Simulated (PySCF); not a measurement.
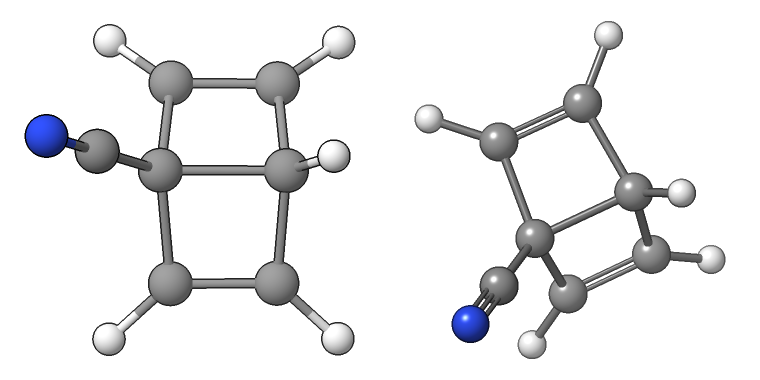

Both panels show the same species. Colours: nitrogen blue, carbon grey, hydrogen white.

Computed geometry: GFN2-xTB optimisation. No frequency run is at hand to confirm it as a minimum.

### Count the atoms of each element.

C₇H₅N, 13 atoms: 7 carbon, 5 hydrogen and 1 nitrogen.

### How many bonds of each kind are drawn?

8 C–C, 5 C–H, 1 C–N.

### Does it have rings?

Independent rings (smallest set): 2 of 4 members.

Timing: the PBE0/pcSseg-1 NMR shielding run behind this (13 atoms in its input) took 32 s of wall time on one thread of Arm Neoverse N1, with a peak memory of 0.73 GiB. The host was shared with other jobs.
